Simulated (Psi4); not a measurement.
**Polarizability calculation, with input and output: SiF$_{2}$**

SiF$_{2}$, SMILES F[Si]F, computed with B3LYP/cc-pVQZ-F12, RKS (Psi4 1.11).

The geometry comes from this level: PBE0-D4/def2-TZVP.

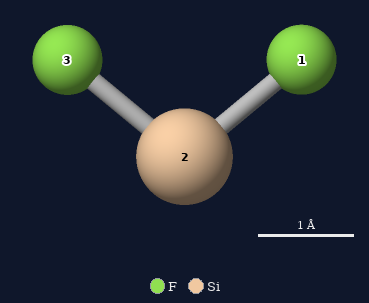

*The structure as given in the input (ball-and-stick view, seen on its broad side; atoms are numbered from 1 in the order of the input).*

Bond lengths as drawn: F–Si 1.60 Å.

The input (job.in)
```
memory 1600 MB

molecule {
  F      0.31426145     2.35611053     0.43350317
  Si    -1.12419807    -0.08768329    -0.62379859
  F      0.80993662    -2.26842724     0.19029542
  units bohr
  symmetry c1
}

set {
  basis                cc-pVQZ-F12
  reference            rks
  puream               true
  scf_type             df
  dft_radial_points    99
  dft_spherical_points 590
}

energy_value, wavefunction = properties('b3lyp', properties=['dipole_polarizabilities'], return_wfn=True)
```

Run as:
```bash
psi4 -i job.in -o job.out -n 1
```

What the program printed
```
Psi4 1.11 release

   => Loading Basis Set <=

    Name: CC-PVQZ-F12
    Role: ORBITAL
    Keyword: BASIS

         ---------------------------------------------------------
                                   SCF
                              RKS Reference
                        1 Threads,   1525 MiB Core
         ---------------------------------------------------------

  ==> Geometry <==

    Molecular point group: c1
    Full point group: Cs

    Geometry (in Bohr), charge = 0, multiplicity = 1:

       Center              X                  Y                   Z               Mass
    ------------   -----------------  -----------------  -----------------  -----------------
         F            0.658573337206     2.379280510549    -0.000000000000    18.998403162730
         SI          -1.110675056577    -0.076109714679     0.000000000000    27.976926534650
         F            0.976999620983    -2.267201833308    -0.000000000000    18.998403162730

  Running in c1 symmetry.

  Rotational constants: A =      0.99991  B =      0.29216  C =      0.22610 [cm^-1]
  Rotational constants: A =  29976.59919  B =   8758.79541  C =   6778.26835 [MHz]
  Nuclear repulsion =  100.658413757844158

  Charge       = 0
  Multiplicity = 1
  Electrons    = 32
  Nalpha       = 16
  Nbeta        = 16

  ==> Algorithm <==

  SCF Algorithm Type is DF.
  DIIS enabled.
  MOM disabled.
  Fractional occupation disabled.
  Guess Type is SAD.
  Energy threshold   = 1.00e-06
  Density threshold  = 1.00e-06
  Integral threshold = 1.00e-12

  ==> Primary Basis <==

  Basis Set: CC-PVQZ-F12
    Blend: CC-PVQZ-F12
    Number of shells: 72
    Number of basis functions: 270
    Number of Cartesian functions: 346
    Spherical Harmonics?: true
    Max angular momentum: 4

  ==> DFT Potential <==

   => LibXC <=

    Version 7.1.2

   => Composite Functional: B3LYP <=

    B3LYP Hyb-GGA Exchange-Correlation Functional

    Deriv               =              1
    GGA                 =           TRUE
    Meta                =          FALSE

    Exchange Hybrid     =           TRUE
    MP2 Hybrid          =          FALSE

   => Exchange Functionals <=

    0.0800   Slater exchange
    0.7200         Becke 88

   => Exact (HF) Exchange <=

    0.2000               HF

   => Correlation Functionals <=

    0.1900   Vosko, Wilk & Nusair (VWN5_RPA)
    0.8100   Lee, Yang & Parr

   => LibXC Density Thresholds  <==

    XC_HYB_GGA_XC_B3LYP:  1.00E-15

   => Molecular Quadrature <=

    Radial Scheme          =       TREUTLER
    Pruning Scheme         =           NONE
    Nuclear Scheme         =       TREUTLER

    Blocking Scheme        =         OCTREE
    BS radius alpha        =              1
    Pruning alpha          =              1
    Radial Points          =             99
    Spherical Points       =            590
    Total Points           =         172387
    Total Blocks           =           1360
    Max Points             =            256
    Max Functions          =            257
    Weights Tolerance      =       1.00E-15

   => Loading Basis Set <=

    Name: (CC-PVQZ-F12 AUX)
    Role: JKFIT
    Keyword: DF_BASIS_SCF

  ==> Integral Setup <==

  DFHelper Memory: AOs need 0.272 GiB; user supplied 0.272 GiB.
  SCF_SUBTYPE=INCORE selected. In-core MEM_DF algorithm will be used.
  Using in-core AOs.

  ==> MemDFJK: Density-Fitted J/K Matrices <==

    J tasked:                   Yes
    K tasked:                   Yes
    wK tasked:                   No
    Memory [MiB]:               278
    Algorithm:                 Core
    Schwarz Cutoff:           1E-12
    Mask sparsity (%):       3.2949
    Fitting Condition:        1E-10

   => Auxiliary Basis Set <=

  Basis Set: (CC-PVQZ-F12 AUX)
    Blend: CC-PV5Z-JKFIT
    Number of shells: 107
    Number of basis functions: 473
    Number of Cartesian functions: 687
    Spherical Harmonics?: true
    Max angular momentum: 6

  Cached 50.0% of DFT collocation blocks in 0.494 [GiB].

  Minimum eigenvalue in the overlap matrix is 9.5561675069E-06.
  Reciprocal condition number of the overlap matrix is 1.3028753925E-06.
    Using symmetric orthogonalization.

  ==> Pre-Iterations <==

  SCF Guess: Superposition of Atomic Densities via on-the-fly atomic UHF (no occupation information).

   -------------------------
    Irrep   Nso     Nmo
   -------------------------
     A        270     270
   -------------------------
    Total     270     270
   -------------------------

  ==> Iterations <==

                           Total Energy        Delta E     RMS |[F,P]|

   @DF-RKS iter SAD:  -488.84415725713694   -4.88844e+02   0.00000e+00
   @DF-RKS iter   1:  -489.30530900819082   -4.61152e-01   2.44120e-03 ADIIS/DIIS
   @DF-RKS iter   2:  -489.06526418042500    2.40045e-01   4.10361e-03 ADIIS/DIIS
   @DF-RKS iter   3:  -489.41930388347481   -3.54040e-01   4.11497e-04 ADIIS/DIIS
   @DF-RKS iter   4:  -489.42237343813707   -3.06955e-03   2.53207e-05 DIIS
   @DF-RKS iter   5:  -489.42238229597712   -8.85784e-06   8.59421e-06 DIIS
   @DF-RKS iter   6:  -489.42238409409009   -1.79811e-06   1.25384e-06 DIIS
   @DF-RKS iter   7:  -489.42238412697975   -3.28897e-08   2.50471e-07 DIIS
  Energy and wave function converged.

  ==> Post-Iterations <==

   Electrons on quadrature grid:
      Ntotal   =   32.0000008218 ; deviation = 8.218e-07

    Orbital Energies [Eh]
    ---------------------

    Doubly Occupied:

       1A    -66.181245     2A    -24.691816     3A    -24.691806
       4A     -5.345005     5A     -3.705908     6A     -3.702838
       7A     -3.699578     8A     -1.220196     9A     -1.198921
      10A     -0.574713    11A     -0.510472    12A     -0.481893
      13A     -0.479219    14A     -0.450897    15A     -0.434266
      16A     -0.301548

    Virtual:

      17A     -0.090088    18A     -0.013039    19A     -0.002290
      20A      0.011005    21A      0.025801    22A      0.043603
      23A      0.055791    24A      0.098810    25A      0.104417
      26A      0.104673    27A      0.105284    28A      0.109163
      29A      0.158265    30A      0.168111    31A      0.179803
      32A      0.188348    33A      0.208374    34A      0.233455
      35A      0.244272    36A      0.245927    37A      0.278766
      38A      0.310252    39A      0.406668    40A      0.438408
      41A      0.455328    42A      0.473136    43A      0.485148
      44A      0.485753    45A      0.488478    46A      0.491826
      47A      0.535853    48A      0.546755    49A      0.565799
      50A      0.573567    51A      0.619417    52A      0.641899
      53A      0.656745    54A      0.670841    55A      0.671011
      56A      0.698045    57A      0.739215    58A      0.743360
      59A      0.819360    60A      0.828286    61A      0.829935
      62A      0.844568    63A      0.858894    64A      0.863384
      65A      0.878304    66A      0.983803    67A      1.067503
      68A      1.085612    69A      1.087924    70A      1.185211
      71A      1.192899    72A      1.295041    73A      1.309901
      74A      1.312919    75A      1.323486    76A      1.328185
      77A      1.366095    78A      1.405297    79A      1.418314
      80A      1.433574    81A      1.443362    82A      1.484504
      83A      1.503745    84A      1.530193    85A      1.572050
      86A      1.583799    87A      1.599489    88A      1.600163
      89A      1.692555    90A      1.729912    91A      1.822558
      92A      1.823504    93A      1.849086    94A      2.067258
      95A      2.095548    96A      2.122728    97A      2.154286
      98A      2.181445    99A      2.241723   100A      2.248390
     101A      2.249321   102A      2.278430   103A      2.281471
     104A      2.347325   105A      2.353159   106A      2.374505
     107A      2.444683   108A      2.447932   109A      2.499155
     110A      2.540727   111A      2.618068   112A      2.661225
     113A      2.677956   114A      2.684866   115A      2.861530
     116A      2.914272   117A      2.988946   118A      3.001206
     119A      3.053851   120A      3.111869   121A      3.160817
     122A      3.214976   123A      3.250197   124A      3.462569
     125A      3.491549   126A      3.529527   127A      3.541584
     128A      3.545830   129A      3.546864   130A      3.621517
     131A      3.645950   132A      3.679352   133A      3.679746
     134A      3.694996   135A      3.715721   136A      3.731544
     137A      3.741962   138A      3.751031   139A      3.762784
     140A      3.784349   141A      3.814060   142A      3.857371
     143A      3.864445   144A      3.913315   145A      3.931703
     146A      3.966116   147A      3.986291   148A      4.000145
     149A      4.173388   150A      4.257912   151A      4.267607
     152A      4.278729   153A      4.410240   154A      4.486811
     155A      4.522506   156A      4.609545   157A      4.665920
     158A      4.715397   159A      4.827557   160A      4.862764
     161A      4.939473   162A      5.041022   163A      5.066784
     164A      5.405652   165A      5.467316   166A      5.669587
     167A      5.700938   168A      5.908353   169A      5.989180
     170A      6.005169   171A      6.061465   172A      6.146820
     173A      6.287803   174A      6.315563   175A      6.787431
     176A      6.811298   177A      6.841895   178A      6.863622
     179A      6.966138   180A      6.992665   181A      7.037908
     182A      7.058367   183A      7.061831   184A      7.174271
     185A      7.543958   186A      7.569550   187A      7.576315
     188A      7.609590   189A      7.634113   190A      7.827777
     191A      9.460403   192A     10.225775   193A     10.254950
     194A     10.267545   195A     10.271441   196A     10.323637
     197A     10.469758   198A     10.475293   199A     10.489800
     200A     10.615135   201A     10.766544   202A     10.839587
     203A     11.021532   204A     11.396600   205A     11.427545
     206A     11.438603   207A     11.449115   208A     11.453589
     209A     11.482937   210A     11.521240   211A     11.554574
     212A     11.643832   213A     11.698047   214A     11.699070
     215A     11.710251   216A     11.710398   217A     11.717328
     218A     11.740866   219A     11.752978   220A     11.754254
     221A     11.794945   222A     13.108615   223A     13.211399
     224A     16.356680   225A     16.361817   226A     16.463382
     227A     16.487673   228A     17.367484   229A     17.427939
     230A     17.706795   231A     17.751140   232A     17.842422
     233A     17.959421   234A     18.417189   235A     19.941860
     236A     19.959504   237A     19.969365   238A     19.980206
     239A     20.062523   240A     20.075706   241A     20.096673
     242A     20.140563   243A     20.313193   244A     20.334598
     245A     20.356015   246A     20.359020   247A     20.409050
     248A     20.450604   249A     31.204928   250A     31.225296
     251A     31.237263   252A     31.271313   253A     31.389154
     254A     31.396817   255A     31.407011   256A     31.493613
     257A     31.641961   258A     31.677630   259A     42.683945
     260A     55.394188   261A     55.408599   262A     55.509455
     263A     55.516190   264A     56.354162   265A     56.407071
     266A     56.937616   267A     57.784416   268A     58.070506
     269A     76.282140   270A     76.324339

    Final Occupation by Irrep:
              A
    DOCC [    16 ]
    NA   [    16 ]
    NB   [    16 ]

  @DF-RKS Final Energy:  -489.42238412697975

   => Energetics <=

    Nuclear Repulsion Energy =            100.6584137578441585
    One-Electron Energy =                -880.6423445740217630
    Two-Electron Energy =                 324.3872289815710701
    DFT Exchange-Correlation Energy =     -33.8256822923732514
    Empirical Dispersion Energy =           0.0000000000000000
    VV10 Nonlocal Energy =                  0.0000000000000000
    Total Energy =                       -489.4223841269797504

Computation Completed

Properties will be evaluated at   0.000000,   0.000000,   0.000000 [a0]

Properties computed using the B3LYP density matrix

 Multipole Moments:

 ------------------------------------------------------------------------------------
     Multipole            Electronic (a.u.)      Nuclear  (a.u.)        Total (a.u.)
 ------------------------------------------------------------------------------------

 L = 1.  Multiply by 2.5417464519 to convert [e a0] to [Debye]
 Dipole X            :          0.3598108           -0.8292942           -0.4694834
 Dipole Y            :          0.0246587           -0.0568279           -0.0321692
 Dipole Z            :         -0.0000000            0.0000000           -0.0000000
 Magnitude           :                                                    0.4705842

 ------------------------------------------------------------------------------------

         ---------------------------------------------------------
                       CPSCF Linear Response Solver
         ---------------------------------------------------------

   ==> Requested Responses <==

    Dipole polarizabilities

   ==> Coupled-Perturbed RKS Solver <==

    Maxiter             =         100
    Convergence         =   1.000E-06
    Number of equations =           3
   -----------------------------------------------------
     Iter   Residual RMS      Max RMS  Remain  Time [s]
   -----------------------------------------------------
    Guess      2.755e+00    3.030e+00       3         6
        1      1.345e+00    1.603e+00       3        12
        2      3.390e-01    4.367e-01       3        18
        3      6.594e-02    9.197e-02       3        25
        4      1.398e-02    2.125e-02       3        31
        5      5.180e-03    7.705e-03       3        37
        6      1.005e-03    1.521e-03       3        43
        7      1.116e-04    1.696e-04       3        49
        8      2.012e-05    3.379e-05       2        55
        9      3.129e-06    4.596e-06       2        59
       10      7.014e-07    1.110e-06       1        63
       11      3.641e-07    9.830e-08       0        66
   -----------------------------------------------------

    Solver has converged.

   ==> Response Properties <==

    => Dipole polarizabilities <=

              X          Y          Z
    ----- ---------- ---------- ----------
      X     27.81728   -0.16016   -0.00000
      Y     -0.16016   30.14206   -0.00000
      Z      0.00000   -0.00000   29.41454

	total time  =         82 seconds =       1.37 minutes

    Psi4 run time: 0:01:21.77
```

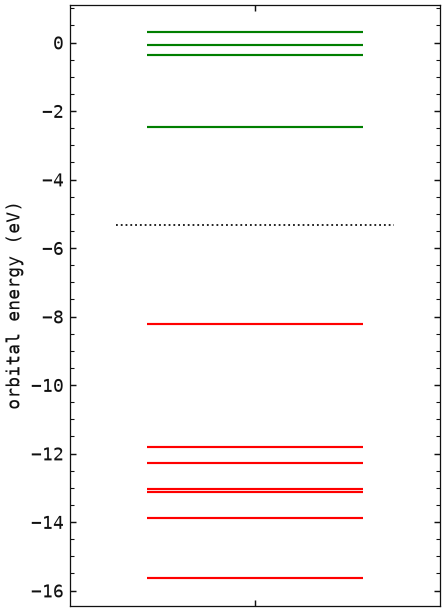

*Orbital energies near the frontier; the dotted line parts filled from empty levels, and levels within 0.02 eV of each other stand side by side.*

Highest filled −8.21 eV, lowest empty −2.45 eV, 5.76 eV apart.

Results in brief

```json
{"quantity": "outcome", "value": "converged"}
{"quantity": "total energy", "value": "−489.422384 hartree"}
{"quantity": "basis functions", "value": "270"}
{"quantity": "HOMO", "value": "−8.21 eV"}
{"quantity": "LUMO", "value": "−2.45 eV"}
{"quantity": "dipole moment", "value": "1.20 D"}
{"quantity": "hardware", "value": "1 thread of AMD EPYC (Zen 5), 64 GiB of memory available, shared host"}
{"quantity": "wall time", "value": "83 s"}
{"quantity": "peak memory", "value": "1.2 GiB"}
```
